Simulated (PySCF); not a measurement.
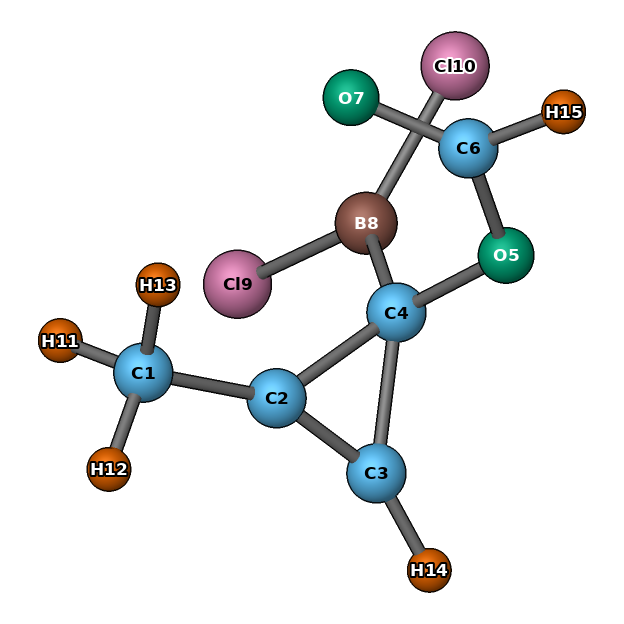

The questions are on isotropic NMR shieldings of the Cl atoms. The computed structure is the end point of a GFN2-xTB optimisation. No frequency run is at hand to confirm it as a minimum. Method: GIAO PBE0/pcSseg-1 NMR shielding, non-relativistic, gas phase (PySCF 2.14.0).

List the isotropic NMR shieldings of the Cl atoms.

```json
{"atom": "Cl9", "σ (ppm)": "719.2"}
{"atom": "Cl10", "σ (ppm)": "687.3"}
```

The geometry is semi-empirical. Around B such bond lengths and angles can be off by a tenth of an ångström or more and by several degrees, and values that hang on the shape move with them.

The PBE0/pcSseg-1 NMR shielding run behind this (15 atoms in its input) took 97 s (wall time) on one thread of Intel Xeon at 2.5 GHz, with a peak memory of 0.94 GiB. The host was shared, so the time is rough.
